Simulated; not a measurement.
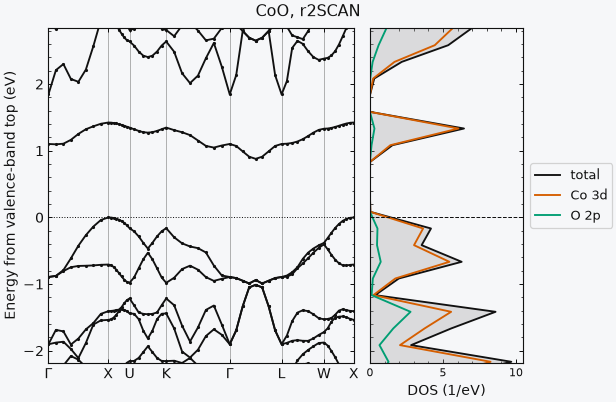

Band structure and density of states. Energies are counted from the top of the valence band. The path runs straight from each named point to the next. The partial curves are projected on Löwdin-orthogonalised atomic shells.

Which Bravais lattice do the labels of the path belong to?

Answer. A face-centred cubic lattice: the path Γ–X–U–K–Γ–L–W–X runs through the special points of its Brillouin zone.

System: CoO, space group Fm-3m, 4 atoms in the cell, a structure borrowed from another compound.

```
Co O
1.0
     4.24933    2.12467    2.12467
     2.12467    4.24933    2.12467
     2.12467    2.12467    4.24933
Co O
2 2
Direct
  0.00000 0.00000 0.00000
  0.50000 0.50000 0.50000
  0.25000 0.25000 0.25000
  0.75000 0.75000 0.75000
```

Level of theory: DFT with r2SCAN, PAW plane waves, spin-polarised, 7×7×7 k mesh, 500 eV cutoff, Fermi-Dirac smearing of 0.05 eV.

Metal, semiconductor or insulator, and what is the gap?

Answer. A semiconductor. The gap along this path is 0.88 eV and indirect, from the valence-band top at X to the conduction-band bottom between Γ and L; the smallest direct gap is 1.42 eV, at X.

Which states form the band edges?

Answer. By projected weight, the top eV of the valence band is Co 3d (85 %) and O 2p (10 %); the bottom eV of the conduction band is Co 3d almost alone. Both edges come from the same d shell, so this is a d–d gap.

Where is the tallest peak in the window, and which states make it?

Answer. The tallest peak in the window is at −1.4 eV; by projected weight it is Co 3d (65 %) and O 2p (35 %).

The run is spin-polarised and the atoms carry moments, yet one set of bands shows. Why?

Answer. The order is antiferromagnetic: the moments cancel, and along this path the two spins have the same bands.

Gaps of Fe, Co and Ni magnets come out somewhat low on these PAW datasets. The structure was built from a prototype or by substitution, so it need not be a known phase.

Time and hardware: the run behind this (4 atoms in its input) needed 40 s (wall time) on one thread (processor not recorded). The program was a development build.
